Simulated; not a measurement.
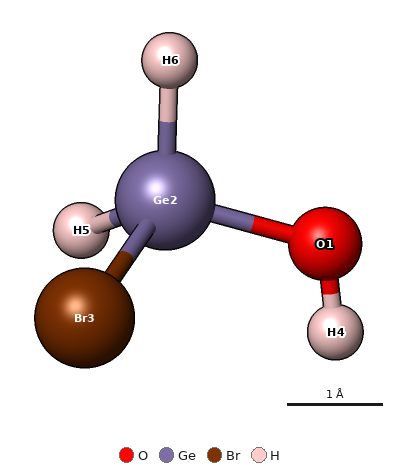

*The starting structure (ball-and-stick view, seen at a tilt; atoms are numbered from 1 in the order of the input). Sticks mark near contacts.*

Bond lengths as drawn: Br–Ge 2.32 Å, Ge–H 1.53 Å, Ge–O 1.77 Å and H–O 0.96 Å.

# Nudged elastic band of GeH$_{3}$BrO

The run: nudged elastic band of GeH$_{3}$BrO. Method and program: RKS PBE0-D4/def2-mTZVP.

One setting was made poor on purpose. It belongs to a series of runs on one base structure; here: band between the two ends. Figures and captions count atoms from 1; the log counts them from 0 in places.

**The input**
```yaml
crystal:
  periodic: [false, false, false]
  atoms:
    - { symbol: O, position_ang: [-0.536193, -1.324105, 0.116867] }
    - { symbol: Ge, position_ang: [0.36576, 0.198013, 0.140578] }
    - { symbol: Br, position_ang: [-1.109518, 1.96912, -0.079092] }
    - { symbol: H, position_ang: [-1.024502, -1.465005, -0.701531] }
    - { symbol: H, position_ang: [1.334553, 0.295499, -1.046056] }
    - { symbol: H, position_ang: [1.012, 0.262477, 1.522935] }
basis:
  gaussian: { orbitals: def2-mTZVP }
hamiltonian:
  xc: pbe0
  dispersion: d4
neb:
  order_check: false
  images: 3
  f_tol: 0.05
  max_iterations: 60
  climbing: false
  final_atoms:
    - { symbol: O, position_ang: [0.05801717, -1.04921021, 0.46527646] }
    - { symbol: Ge, position_ang: [1.06448828, 0.86019718, -0.06102474] }
    - { symbol: Br, position_ang: [-1.17171542, 1.78575405, -0.29438173] }
    - { symbol: H, position_ang: [-0.78379953, -0.94939784, -0.00895445] }
    - { symbol: H, position_ang: [1.05722882, 0.28191733, -1.54807341] }
    - { symbol: H, position_ang: [-0.18211933, -0.99326151, 1.40085887] }
  initial_path:
    images:
      - { positions_ang: [[-0.536193, -1.324105, 0.116867], [0.36576, 0.198013, 0.140578], [-1.109518, 1.96912, -0.079092], [-1.024502, -1.465005, -0.701531], [1.334553, 0.295499, -1.046056], [1.012, 0.262477, 1.522935]] }
      - { positions_ang: [[-0.41301027, -1.25329362, 0.27798108], [0.41212275, 0.31234613, 0.14260566], [-1.14605677, 2.02532102, -0.12146806], [-0.90397879, -1.38095748, -0.55902783], [1.34208512, 0.31153024, -1.09303849], [0.75093796, -0.0789473, 1.30664865]] }
      - { positions_ang: [[-0.28982755, -1.18248225, 0.43909517], [0.4584855, 0.42667927, 0.14463332], [-1.18259554, 2.08152204, -0.16384413], [-0.78345558, -1.29690996, -0.41652466], [1.34961724, 0.32756149, -1.14002099], [0.48987593, -0.42037159, 1.09036229]] }
      - { positions_ang: [[-0.11590519, -1.11584623, 0.45218581], [0.76148689, 0.64343822, 0.04180429], [-1.17715548, 1.93363804, -0.22911293], [-0.78362755, -1.1231539, -0.21273956], [1.20342303, 0.30473941, -1.3440472], [0.1538783, -0.70681655, 1.24561058]] }
      - { positions_ang: [[0.05801717, -1.04921021, 0.46527646], [1.06448828, 0.86019718, -0.06102474], [-1.17171542, 1.78575405, -0.29438173], [-0.78379953, -0.94939784, -0.00895445], [1.05722882, 0.28191733, -1.54807341], [-0.18211933, -0.99326151, 1.40085887]] }
```

Hardware: 2 threads of Intel Xeon @ 2.50GHz (Skylake/Cascade Lake), 16 GiB of memory available, shared host.

Run as:
```bash
dft run input.yaml --threads 2 --pin off --max-ram 3072MiB --backend cpu --events-out ev --progress --plain --runs-dir out
```

**The program's output**
```
Engine: dft, x86_64-unknown-linux-gnu
Functional definition: PBE0
  parameter a = 0.25
  parameter kappa = 0.804
  parameter beta = 0.06672455060314922
  exchange = (1 - a)*pbe_x(kappa = kappa, mu = beta*pi^2/3) + a*exact_x
  correlation = pbe_c(beta = beta)
1050 factors; integrals over basis functions are off by at most 4.9e-4 eV
mean field evaluation 1: about -128640.6731 eV, gradient 5.5e1 eV
mean field evaluation 2: about -128624.9849 eV, gradient 1.1e2 eV
mean field evaluation 4: about -128645.2971 eV, gradient 5.0e0 eV
mean field evaluation 8: about -128645.3426 eV, gradient 7.5e-2 eV
mean field -128645.34262737 eV, -4727.6291426108 hartree, gradient 5.0e-5 eV, S^2 0.000000; 0 other end points of the search recorded, 0 dependent functions left out
the calculation of the forces begins
reference -128645.34265356 eV, -4727.6291435731 hartree; 39, 39 occupied and 66, 66 virtual orbitals, 1050 factors
1050 factors; integrals over basis functions are off by at most 9.8e-4 eV
mean field evaluation 16: about -128641.2064 eV, gradient 4.7e1 eV
mean field -128644.61254947 eV, -4727.6023127428 hartree, gradient 7.9e-5 eV, S^2 0.000000; 0 other end points of the search recorded, 0 dependent functions left out
the calculation of the forces begins
reference -128644.61257267 eV, -4727.6023135955 hartree; 39, 39 occupied and 66, 66 virtual orbitals, 1050 factors
NEB end point (image 0): max|allowed force component| = 1.544e-2 eV/Å (the criterion of neb.relax_end_points is 1.000e-2)
NEB end point (image 4): max|allowed force component| = 1.379e-2 eV/Å (the criterion of neb.relax_end_points is 1.000e-2)
1050 factors; integrals over basis functions are off by at most 6.3e-4 eV
mean field evaluation 32: about -128638.5751 eV, gradient 5.7e1 eV
mean field -128643.76712964 eV, -4727.5712441372 hartree, gradient 1.4e-5 eV, S^2 0.000000; 0 other end points of the search recorded, 0 dependent functions left out
the calculation of the forces begins
reference -128643.76715539 eV, -4727.5712450835 hartree; 39, 39 occupied and 66, 66 virtual orbitals, 1050 factors
1050 factors; integrals over basis functions are off by at most 6.0e-4 eV
mean field -128640.75425690 eV, -4727.4605231060 hartree, gradient 8.2e-5 eV, S^2 0.000000; 0 other end points of the search recorded, 0 dependent functions left out
the calculation of the forces begins
reference -128640.75428145 eV, -4727.4605240083 hartree; 39, 39 occupied and 66, 66 virtual orbitals, 1050 factors
1050 factors; integrals over basis functions are off by at most 6.3e-4 eV
mean field evaluation 64: about -128639.3160 eV, gradient 4.9e1 eV
mean field -128642.84754796 eV, -4727.5374501335 hartree, gradient 2.9e-5 eV, S^2 0.000000; 0 other end points of the search recorded, 0 dependent functions left out
the calculation of the forces begins
reference -128642.84757160 eV, -4727.5374510024 hartree; 39, 39 occupied and 66, 66 virtual orbitals, 1050 factors
NEB iter   1: max|band force component| = 9.171e0 eV/Å  barrier→ = 4.5918 eV  barrier← = 3.8705 eV  Δτ_max = 0.2000 Å  (127 SCF iters)
these checks for a lower state are left out or cut short: starts, cluster_reference, orbital_swaps, neighbouring_geometries, increment
1050 factors; integrals over basis functions are off by at most 5.9e-4 eV
mean field -128644.47995306 eV, -4727.5974399146 hartree, gradient 1.5e-5 eV, S^2 0.000000; 0 other end points of the search recorded, 0 dependent functions left out
the calculation of the forces begins
reference -128644.47997874 eV, -4727.5974408582 hartree; 39, 39 occupied and 66, 66 virtual orbitals, 1050 factors
these checks for a lower state are left out or cut short: starts, cluster_reference, orbital_swaps, neighbouring_geometries, increment
1050 factors; integrals over basis functions are off by at most 4.8e-4 eV
mean field -128642.05902777 eV, -4727.5084725512 hartree, gradient 1.1e-5 eV, S^2 0.000000; 0 other end points of the search recorded, 0 dependent functions left out
the calculation of the forces begins
reference -128642.05905251 eV, -4727.5084734604 hartree; 39, 39 occupied and 66, 66 virtual orbitals, 1050 factors
these checks for a lower state are left out or cut short: starts, cluster_reference, orbital_swaps, neighbouring_geometries, increment
1050 factors; integrals over basis functions are off by at most 7.8e-4 eV
mean field evaluation 96: about -128643.5805 eV, gradient 3.0e-1 eV
mean field -128643.59584435 eV, -4727.5649495189 hartree, gradient 2.6e-5 eV, S^2 0.000000; 0 other end points of the search recorded, 0 dependent functions left out
the calculation of the forces begins
reference -128643.59586788 eV, -4727.5649503835 hartree; 39, 39 occupied and 66, 66 virtual orbitals, 1050 factors
NEB iter   2: max|band force component| = 4.157e0 eV/Å  barrier→ = 3.2848 eV  barrier← = 2.5635 eV  Δτ_max = 0.1972 Å  (87 SCF iters)
[... from here on the SCF iterations and repeated set-up lines of each step are left out, up to the last step ...]
NEB iter   3: max|band force component| = 1.790e0 eV/Å  barrier→ = 2.6570 eV  barrier← = 1.9357 eV  Δτ_max = 0.1899 Å  (94 SCF iters)
NEB iter   4: max|band force component| = 7.674e-1 eV/Å  barrier→ = 2.2626 eV  barrier← = 1.5413 eV  Δτ_max = 0.1956 Å  (89 SCF iters)
NEB iter   5: max|band force component| = 5.796e-1 eV/Å  barrier→ = 1.8770 eV  barrier← = 1.1557 eV  Δτ_max = 0.1950 Å  (88 SCF iters)
NEB iter   6: max|band force component| = 5.447e-1 eV/Å  barrier→ = 1.3369 eV  barrier← = 0.6156 eV  Δτ_max = 0.0841 Å  (89 SCF iters)
NEB iter   7: max|band force component| = 6.934e-1 eV/Å  barrier→ = 1.3928 eV  barrier← = 0.6715 eV  Δτ_max = 0.0417 Å  (91 SCF iters)
NEB iter   8: max|band force component| = 3.919e-1 eV/Å  barrier→ = 1.3800 eV  barrier← = 0.6586 eV  Δτ_max = 0.0421 Å  (91 SCF iters)
NEB iter   9: max|band force component| = 7.080e-2 eV/Å  barrier→ = 1.3861 eV  barrier← = 0.6648 eV  Δτ_max = 0.0408 Å  (91 SCF iters)
NEB iter  10: max|band force component| = 6.867e-2 eV/Å  barrier→ = 1.3509 eV  barrier← = 0.6296 eV  Δτ_max = 0.0346 Å  (78 SCF iters)
these checks for a lower state are left out or cut short: starts, cluster_reference, orbital_swaps, neighbouring_geometries, increment
1050 factors; integrals over basis functions are off by at most 6.7e-4 eV
mean field -128645.33206934 eV, -4727.6287546103 hartree, gradient 6.7e-6 eV, S^2 0.000000; 0 other end points of the search recorded, 0 dependent functions left out
the calculation of the forces begins
reference -128645.33209552 eV, -4727.6287555726 hartree; 39, 39 occupied and 66, 66 virtual orbitals, 1050 factors
these checks for a lower state are left out or cut short: starts, cluster_reference, orbital_swaps, neighbouring_geometries, increment
1050 factors; integrals over basis functions are off by at most 7.4e-4 eV
mean field -128644.06583188 eV, -4727.5822212419 hartree, gradient 8.1e-6 eV, S^2 0.000000; 0 other end points of the search recorded, 0 dependent functions left out
the calculation of the forces begins
reference -128644.06585728 eV, -4727.5822221754 hartree; 39, 39 occupied and 66, 66 virtual orbitals, 1050 factors
these checks for a lower state are left out or cut short: starts, cluster_reference, orbital_swaps, neighbouring_geometries, increment
1050 factors; integrals over basis functions are off by at most 8.5e-4 eV
mean field evaluation 288: about -128644.0565 eV, gradient 9.8e-6 eV
mean field -128644.05651410 eV, -4727.5818788200 hartree, gradient 1.0e-5 eV, S^2 0.000000; 0 other end points of the search recorded, 0 dependent functions left out
the calculation of the forces begins
reference -128644.05653807 eV, -4727.5818797007 hartree; 39, 39 occupied and 66, 66 virtual orbitals, 1050 factors
1050 factors; integrals over basis functions are off by at most 6.7e-4 eV
mean field -128645.33206934 eV, -4727.6287546103 hartree, gradient 6.7e-6 eV, S^2 0.000000; 1 other end points of the search recorded, 0 dependent functions left out
the calculation of the forces begins
reference -128645.33209552 eV, -4727.6287555726 hartree; 39, 39 occupied and 66, 66 virtual orbitals, 1050 factors
1050 factors; integrals over basis functions are off by at most 7.4e-4 eV
mean field evaluation 320: about -128644.0658 eV, gradient 1.9e-3 eV
mean field -128644.06583188 eV, -4727.5822212419 hartree, gradient 8.1e-6 eV, S^2 0.000000; 1 other end points of the search recorded, 0 dependent functions left out
the calculation of the forces begins
reference -128644.06585728 eV, -4727.5822221754 hartree; 39, 39 occupied and 66, 66 virtual orbitals, 1050 factors
1050 factors; integrals over basis functions are off by at most 8.5e-4 eV
mean field -128644.05651410 eV, -4727.5818788200 hartree, gradient 1.0e-5 eV, S^2 0.000000; 1 other end points of the search recorded, 0 dependent functions left out
the calculation of the forces begins
reference -128644.05653807 eV, -4727.5818797007 hartree; 39, 39 occupied and 66, 66 virtual orbitals, 1050 factors
NEB iter  11: max|band force component| = 4.308e-2 eV/Å  barrier→ = 1.2841 eV  barrier← = 0.5628 eV  Δτ_max = 0.0000 Å  (174 SCF iters)
```

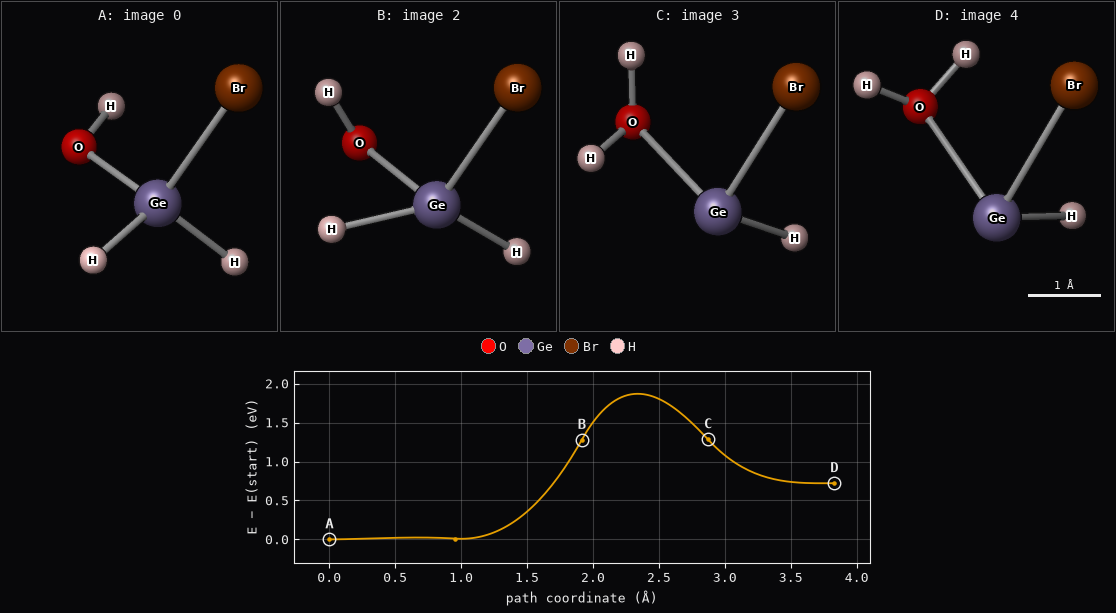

*Images of the last band (counted from 0; ball-and-stick, seen at a tilt) above the energy along the path; the line is a cubic interpolation that uses the forces.*

The highest image is number 3, 1.284 eV above the start and 0.563 eV above the end; the end lies 0.721 eV above the start. The path is 3.83 Å long. The band converged in 11 iterations.

```
Total energy: -128644.15489828 eV, -4727.5854943716 hartree
Atom 0 at    -0.113266    -1.207994     0.228176 Å, force     0.398836     0.164661     1.045969 eV/Å
Atom 1 at     0.790672     0.747462     0.090647 Å, force     0.695572     0.998022     0.163698 eV/Å
Atom 2 at    -1.183035     1.943186    -0.436646 Å, force    -0.142109    -0.030052    -0.198031 eV/Å
Atom 3 at    -1.083453    -1.177291     0.275724 Å, force     0.088150     0.144206     0.015278 eV/Å
Atom 4 at     1.405183     0.531712    -1.331729 Å, force    -0.174888    -0.013622    -0.423378 eV/Å
Atom 5 at     0.225999    -0.901076     1.127529 Å, force    -0.865561    -1.263215    -0.603537 eV/Å
Dipole moment:     0.012925    -0.562846     0.311334 e Å
this run last wrote the band of iteration 11 to [file]
```

**The last band as extended XYZ (Å, eV, eV/Å)**
```
6
Properties=species:S:1:pos:R:3:forces:R:3 image=0 energy=-128645.43896
O    -0.5362   -1.3241    0.1169    0.0090  -0.0043   0.0146
Ge    0.3658    0.1980    0.1406   -0.0035   0.0088   0.0043
Br   -1.1095    1.9691   -0.0791    0.0026   0.0008  -0.0016
H    -1.0245   -1.4650   -0.7015   -0.0154  -0.0081  -0.0151
H     1.3346    0.2955   -1.0461    0.0056   0.0042  -0.0018
H     1.0120    0.2625    1.5229    0.0018  -0.0014  -0.0005
6
Properties=species:S:1:pos:R:3:forces:R:3 image=1 energy=-128645.42849
O    -0.3767   -1.3136   -0.4660    0.0397   0.0152   0.0726
Ge    0.3974    0.1933    0.0516    0.0106   0.0353  -0.0112
Br   -1.1233    1.9270   -0.1532   -0.0045   0.0062  -0.0389
H    -1.2410   -1.4795   -0.0731    0.0260   0.0460   0.0465
H     1.5507    0.3800   -0.9316    0.0014   0.0394  -0.0401
H     0.8350    0.2287    1.5259   -0.0733  -0.1421  -0.0289
6
Properties=species:S:1:pos:R:3:forces:R:3 image=2 energy=-128644.16171
O    -0.2266   -1.2705   -0.2516   -0.4554  -0.1410  -1.4962
Ge    0.5028    0.3623    0.0683   -0.8726  -1.3889  -0.3324
Br   -1.1525    1.9387   -0.3621    0.1898   0.0287   0.2970
H    -1.0950   -1.2671    0.1664   -0.0891  -0.2357  -0.0393
H     1.5258    0.6042   -1.0647    0.1700  -0.0153   0.6062
H     0.4876   -0.4316    1.3975    1.0573   1.7522   0.9647
6
Properties=species:S:1:pos:R:3:forces:R:3 image=3 energy=-128644.15487
O    -0.1133   -1.2080    0.2282    0.3988   0.1647   1.0460
Ge    0.7907    0.7475    0.0906    0.6956   0.9980   0.1637
Br   -1.1830    1.9432   -0.4366   -0.1421  -0.0301  -0.1980
H    -1.0835   -1.1773    0.2757    0.0882   0.1442   0.0153
H     1.4052    0.5317   -1.3317   -0.1749  -0.0136  -0.4234
H     0.2260   -0.9011    1.1275   -0.8656  -1.2632  -0.6035
6
Properties=species:S:1:pos:R:3:forces:R:3 image=4 energy=-128644.71763
O     0.0580   -1.0492    0.4653    0.0016  -0.0061   0.0071
Ge    1.0645    0.8602   -0.0610   -0.0052   0.0039  -0.0119
Br   -1.1717    1.7858   -0.2944   -0.0003   0.0015   0.0058
H    -0.7838   -0.9494   -0.0090    0.0001   0.0019   0.0034
H     1.0572    0.2819   -1.5481    0.0053  -0.0037   0.0095
H    -0.1821   -0.9933    1.4009   -0.0015   0.0025  -0.0138
```

**Key numbers**

- outcome: converged
- highest image above the start: 1.284 eV
- highest image above the end: 0.563 eV
- wall time: 1.8 min (CPU time 3.4 min)
- peak memory: 0.27 GiB

A deliberately poor setting: few images. Whether the highest image is a saddle point, and of what order, was not checked.
